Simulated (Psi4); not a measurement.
# BH3Se (SMILES B[SeH]) at wB97X/def2-TZVP

Aim: the vertical ionisation energy of BH3Se at wB97X/def2-TZVP, from 2 runs. 

The calculation is run with Psi4 1.11.

## 1. Starting point

BH3Se has 5 atoms, charge 0, and is taken as a singlet. As SMILES, `B[SeH]`. The coordinates come from a PBE0-D4/def2-TZVP relaxation.

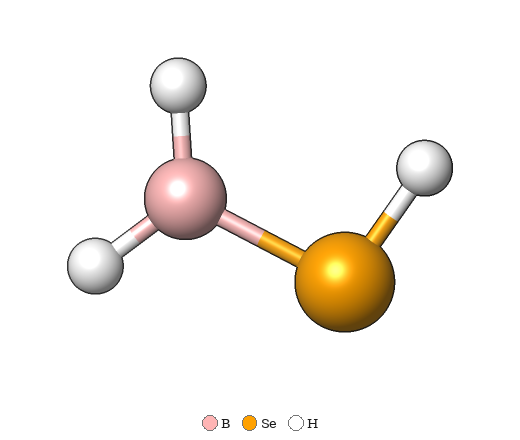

The structure, seen from a chosen angle (boron pink, selenium orange, hydrogen white).

## 2. Energy and forces at wB97X/def2-TZVP

calc.dat

```
memory 1600 MB

molecule geom {
  0 1
  B     -0.21694056    -1.20564527     0.08201411
  Se     1.95643346     1.62610933    -0.27741180
  H     -2.44341588    -0.94467409     0.23697166
  H      0.79670853    -3.21423517     0.13870590
  H      0.00151178     3.59955032    -0.25870351
  units au
  symmetry c1
  no_reorient
  no_com
}

set basis def2-TZVP
set puream true
set e_convergence 1e-09
set d_convergence 1e-08
set scf_type pk
set dft_radial_points 99
set dft_spherical_points 590

e, wfn = gradient('wb97x', return_wfn=True)
oeprop(wfn, 'MULLIKEN_CHARGES', 'WIBERG_LOWDIN_INDICES', 'MAYER_INDICES', title='WB97X')
```

The run is started by

```
$ psi4 calc.dat calc.out -n 1
```

calc.out:

```text
Psi4 1.11 release

gradient() will perform analytic gradient computation.

   => Loading Basis Set <=

    Name: DEF2-TZVP
    Role: ORBITAL
    Keyword: BASIS

         ---------------------------------------------------------
                                   SCF
                              RKS Reference
                        1 Threads,   1525 MiB Core
         ---------------------------------------------------------

  ==> Geometry <==

    Molecular point group: c1
    Full point group: C1

    Geometry (in Bohr), charge = 0, multiplicity = 1:

       Center              X                  Y                   Z               Mass
    ------------   -----------------  -----------------  -----------------  -----------------
         B           -0.216940560000    -1.205645270000     0.082014110000    11.009305360000
         SE           1.956433460000     1.626109330000    -0.277411800000    79.916521800000
         H           -2.443415880000    -0.944674090000     0.236971660000     1.007825032230
         H            0.796708530000    -3.214235170000     0.138705900000     1.007825032230
         H            0.001511780000     3.599550320000    -0.258703510000     1.007825032230

  Running in c1 symmetry.

  Rotational constants: A =      2.54179  B =      0.10996  C =      0.10541 [cm^-1]
  Rotational constants: A =  76200.82837  B =   3296.66522  C =   3160.00722 [MHz]
  Nuclear repulsion =   79.144119337784034

  Charge       = 0
  Multiplicity = 1
  Electrons    = 42
  Nalpha       = 21
  Nbeta        = 21

  ==> Algorithm <==

  SCF Algorithm Type is PK.
  DIIS enabled.
  MOM disabled.
  Fractional occupation disabled.
  Guess Type is SAD.
  Energy threshold   = 1.00e-09
  Density threshold  = 1.00e-08
  Integral threshold = 1.00e-12

  ==> Primary Basis <==

  Basis Set: DEF2-TZVP
    Blend: DEF2-TZVP
    Number of shells: 39
    Number of basis functions: 97
    Number of Cartesian functions: 109
    Spherical Harmonics?: true
    Max angular momentum: 3

  ==> DFT Potential <==

   => LibXC <=

    Version 7.1.2

   => Composite Functional: WB97X <=

    wB97X Hyb-GGA Exchange-Correlation Functional

    Deriv               =              1
    GGA                 =           TRUE
    Meta                =          FALSE

    Exchange Hybrid     =           TRUE
    MP2 Hybrid          =          FALSE

   => Exchange-Correlation Functionals <=

    1.0000   wB97X range-separated functional

   => Exact (HF) Exchange <=

    0.8423            HF,LR [omega = 0.3000]
    0.1577               HF

   => LibXC Density Thresholds  <==

    XC_HYB_GGA_XC_WB97X:  1.00E-14

   => Molecular Quadrature <=

    Radial Scheme          =       TREUTLER
    Pruning Scheme         =           NONE
    Nuclear Scheme         =       TREUTLER

    Blocking Scheme        =         OCTREE
    BS radius alpha        =              1
    Pruning alpha          =              1
    Radial Points          =             99
    Spherical Points       =            590
    Total Points           =         279213
    Total Blocks           =           2056
    Max Points             =            256
    Max Functions          =             96
    Weights Tolerance      =       1.00E-15

  ==> Integral Setup <==

  Using in-core PK algorithm.
   Calculation information:
      Number of atoms:                   5
      Number of AO shells:              39
      Number of primitives:             77
      Number of atomic orbitals:       109
      Number of basis functions:        97

      Integral cutoff                 1.00e-12
      Number of threads:                 1

  Performing in-core PK
  Using 33893643 doubles for integral storage.
  We computed 293370 shell quartets total.
  Whereas there are 304590 unique shell quartets.

  Computing range-separated integrals for PK
  We computed 293370 wK shell quartets total.
  Whereas there are 304590 wK unique shell quartets.

  ==> DiskJK: Disk-Based J/K Matrices <==

    J tasked:                  Yes
    K tasked:                  Yes
    wK tasked:                 Yes
    Omega:               3.000E-01
    Memory [MiB]:              675
    Schwarz Cutoff:          1E-12

  Cached 50.0% of DFT collocation blocks in 0.330 [GiB].

  Minimum eigenvalue in the overlap matrix is 1.0758924612E-03.
  Reciprocal condition number of the overlap matrix is 1.8522717683E-04.
    Using symmetric orthogonalization.

  ==> Pre-Iterations <==

  SCF Guess: Superposition of Atomic Densities via on-the-fly atomic UHF (no occupation information).

   -------------------------
    Irrep   Nso     Nmo
   -------------------------
     A         97      97
   -------------------------
    Total      97      97
   -------------------------

  ==> Iterations <==

                        Total Energy        Delta E     RMS |[F,P]|

   @RKS iter SAD: -2425.33782295029914   -2.42534e+03   0.00000e+00
   @RKS iter   1: -2427.58051292353548   -2.24269e+00   2.09812e-02 ADIIS/DIIS
   @RKS iter   2: -2427.73839078232686   -1.57878e-01   2.02305e-02 ADIIS/DIIS
   @RKS iter   3: -2428.24188777092149   -5.03497e-01   4.30469e-04 ADIIS/DIIS
   @RKS iter   4: -2428.24268719859447   -7.99428e-04   1.97085e-04 ADIIS/DIIS
   @RKS iter   5: -2428.24293967617268   -2.52478e-04   4.29807e-05 DIIS
   @RKS iter   6: -2428.24296167189232   -2.19957e-05   1.06162e-05 DIIS
   @RKS iter   7: -2428.24296416886318   -2.49697e-06   3.54880e-06 DIIS
   @RKS iter   8: -2428.24296440537546   -2.36512e-07   1.07704e-06 DIIS
   @RKS iter   9: -2428.24296443442063   -2.90452e-08   2.95257e-07 DIIS
   @RKS iter  10: -2428.24296443583989   -1.41927e-09   5.23334e-08 DIIS
   @RKS iter  11: -2428.24296443587036   -3.04681e-11   1.14000e-08 DIIS
   @RKS iter  12: -2428.24296443587673   -6.36646e-12   2.20330e-09 DIIS
  Energy and wave function converged.

  ==> Post-Iterations <==

   Electrons on quadrature grid:
      Ntotal   =   41.9999990184 ; deviation = -9.816e-07

    Orbital Energies [Eh]
    ---------------------

    Doubly Occupied:

       1A   -453.687867     2A    -58.097387     3A    -52.150529
       4A    -52.148683     5A    -52.148516     6A     -7.921174
       7A     -6.868501     8A     -5.869188     9A     -5.863126
      10A     -5.862140    11A     -2.231185    12A     -2.229587
      13A     -2.228264    14A     -2.223799    15A     -2.223494
      16A     -0.851613    17A     -0.618747    18A     -0.519560
      19A     -0.455235    20A     -0.415798    21A     -0.372688

    Virtual:

      22A      0.026214    23A      0.082913    24A      0.134730
      25A      0.141405    26A      0.173883    27A      0.200855
      28A      0.221313    29A      0.229800    30A      0.253917
      31A      0.289534    32A      0.306694    33A      0.308293
      34A      0.330529    35A      0.410223    36A      0.415893
      37A      0.483471    38A      0.499805    39A      0.522365
      40A      0.528866    41A      0.603781    42A      0.662420
      43A      0.697591    44A      0.707832    45A      0.761708
      46A      0.825508    47A      0.844752    48A      0.897322
      49A      0.995359    50A      1.049607    51A      1.171091
      52A      1.208310    53A      1.229584    54A      1.254246
      55A      1.275173    56A      1.291823    57A      1.344400
      58A      1.381136    59A      1.402428    60A      1.519438
      61A      1.526406    62A      1.549160    63A      1.589311
      64A      1.632315    65A      1.659718    66A      1.675756
      67A      1.760170    68A      1.826160    69A      1.873895
      70A      1.886048    71A      1.915730    72A      1.933414
      73A      2.007131    74A      2.014466    75A      2.048081
      76A      2.103241    77A      2.251908    78A      2.331873
      79A      2.377565    80A      2.448108    81A      2.484904
      82A      2.507595    83A      2.545237    84A      2.716774
      85A      2.883046    86A      2.908732    87A      3.001313
      88A      3.091637    89A      3.107049    90A      3.355980
      91A      3.558616    92A      3.678783    93A      3.700892
      94A      3.761919    95A      3.999802    96A      6.859143
      97A     14.399730

    Final Occupation by Irrep:
              A
    DOCC [    21 ]
    NA   [    21 ]
    NB   [    21 ]

  @RKS Final Energy: -2428.24296443587673

   => Energetics <=

    Nuclear Repulsion Energy =             79.1441193377840335
    One-Electron Energy =               -3535.5333153768701777
    Two-Electron Energy =                1100.5278597174353763
    DFT Exchange-Correlation Energy =     -72.3816281142260465
    Empirical Dispersion Energy =           0.0000000000000000
    VV10 Nonlocal Energy =                  0.0000000000000000
    Total Energy =                      -2428.2429644358771839

Computation Completed

Properties will be evaluated at   0.000000,   0.000000,   0.000000 [a0]

Properties computed using the SCF density matrix

 Multipole Moments:

 ------------------------------------------------------------------------------------
     Multipole            Electronic (a.u.)      Nuclear  (a.u.)        Total (a.u.)
 ------------------------------------------------------------------------------------

 L = 1.  Multiply by 2.5417464519 to convert [e a0] to [Debye]
 Dipole X            :        -63.9616307           63.7888393           -0.1727915
 Dipole Y            :        -48.5065446           48.7001319            0.1935873
 Dipole Z            :          8.9053316           -8.9049566            0.0003750
 Magnitude           :                                                    0.2594862

 ------------------------------------------------------------------------------------

	total time  =         16 seconds =       0.27 minutes

         ------------------------------------------------------------
                                   SCF GRAD
         ------------------------------------------------------------

  ==> Geometry <==

    Molecular point group: c1
    Full point group: C1

    Geometry (in Bohr), charge = 0, multiplicity = 1:

       Center              X                  Y                   Z               Mass
    ------------   -----------------  -----------------  -----------------  -----------------
         B           -0.216940560000    -1.205645270000     0.082014110000    11.009305360000
         SE           1.956433460000     1.626109330000    -0.277411800000    79.916521800000
         H           -2.443415880000    -0.944674090000     0.236971660000     1.007825032230
         H            0.796708530000    -3.214235170000     0.138705900000     1.007825032230
         H            0.001511780000     3.599550320000    -0.258703510000     1.007825032230

  Nuclear repulsion =   79.144119337784034

  ==> Basis Set <==

  Basis Set: DEF2-TZVP
    Blend: DEF2-TZVP
    Number of shells: 39
    Number of basis functions: 97
    Number of Cartesian functions: 109
    Spherical Harmonics?: true
    Max angular momentum: 3

  ==> DirectJKGrad: Integral-Direct SCF Gradients <==

    Gradient:                    1
    J tasked:                  Yes
    K tasked:                  Yes
    wK tasked:                 Yes
    Omega:               3.000E-01
    Integrals threads:           1
    Schwarz Cutoff:          1E-12

  ==> DFT Potential <==

   => LibXC <=

    Version 7.1.2

   => Composite Functional: WB97X <=

    wB97X Hyb-GGA Exchange-Correlation Functional

    Deriv               =              1
    GGA                 =           TRUE
    Meta                =          FALSE

    Exchange Hybrid     =           TRUE
    MP2 Hybrid          =          FALSE

   => Exchange-Correlation Functionals <=

    1.0000   wB97X range-separated functional

   => Exact (HF) Exchange <=

    0.8423            HF,LR [omega = 0.3000]
    0.1577               HF

   => LibXC Density Thresholds  <==

    XC_HYB_GGA_XC_WB97X:  1.00E-14

   => Molecular Quadrature <=

    Radial Scheme          =       TREUTLER
    Pruning Scheme         =           NONE
    Nuclear Scheme         =       TREUTLER

    Blocking Scheme        =         OCTREE
    BS radius alpha        =              1
    Pruning alpha          =              1
    Radial Points          =             99
    Spherical Points       =            590
    Total Points           =         279213
    Total Blocks           =           2056
    Max Points             =            256
    Max Functions          =             96
    Weights Tolerance      =       1.00E-15

  -Total Gradient:
     Atom            X                  Y                   Z
    ------   -----------------  -----------------  -----------------
       1       -0.000181283750     0.000327443522    -0.000001356320
       2        0.001505733168    -0.002396431564     0.000042202269
       3       -0.000069163386     0.000302687773    -0.000018183705
       4        0.000527539252     0.000181880755    -0.000055045486
       5       -0.001762023018     0.001580816939     0.000031018262

	total time  =         14 seconds =       0.23 minutes

Properties will be evaluated at   0.000000,   0.000000,   0.000000 [a0]

Properties computed using the WB97X density matrix

  Mulliken Charges: (a.u.)
   Center  Symbol    Alpha    Beta     Spin     Total
       1     B     2.54979  2.54979  0.00000 -0.09958
       2    SE    17.02919 17.02919  0.00000 -0.05838
       3     H     0.48751  0.48751  0.00000  0.02498
       4     H     0.48892  0.48892  0.00000  0.02217
       5     H     0.44460  0.44460  0.00000  0.11080

   Total alpha = 21.00000, Total beta = 21.00000, Total charge = -0.00000

  Mayer Bond Indices:

  Irrep: 1 Size: 5 x 5

                 1                   2                   3                   4                   5

    1     0.00000000000000     1.47052540397137     0.98685307453375     0.98133032145834     0.00271270984340
    2     1.47052540397137     0.00000000000000     0.00031170927247     0.00202978256469     0.96287250265736
    3     0.98685307453375     0.00031170927247     0.00000000000000    -0.00820588677180    -0.00022293841977
    4     0.98133032145834     0.00202978256469    -0.00820588677180     0.00000000000000     0.00555811248504
    5     0.00271270984340     0.96287250265736    -0.00022293841977     0.00555811248504     0.00000000000000

  Atomic Valences:

 #  #
 Irrep: 1
      1:    3.441421509806865
      2:    2.435739398465900
      3:    0.978735958614648
      4:    0.980712329736279
      5:    0.970920386566037

  Wiberg Bond Indices using Orthogonal Lowdin Orbitals:

  Irrep: 1 Size: 5 x 5

                 1                   2                   3                   4                   5

    1     0.00000000000000     2.13263733094861     0.95045160002826     0.94428275887729     0.10783633781470
    2     2.13263733094861     0.00000000000000     0.06761467072167     0.07212687877303     0.97210638246661
    3     0.95045160002826     0.06761467072167     0.00000000000000     0.02509134148108     0.00412822810627
    4     0.94428275887729     0.07212687877303     0.02509134148108     0.00000000000000     0.00751197448819
    5     0.10783633781470     0.97210638246661     0.00412822810627     0.00751197448819     0.00000000000000

  Atomic Valences:

 #  #
 Irrep: 1
      1:    4.135208027668857
      2:    3.244485262909923
      3:    1.047285840337287
      4:    1.049012953619595
      5:    1.091582922875773

    Psi4 run time: 0:00:30.18
```

Run time: 32 s. Hardware: 1 thread of AMD EPYC 7R43 (Zen 3), shared host; peak memory 0.84 GiB.

(Part 1 of 2 ends here.)
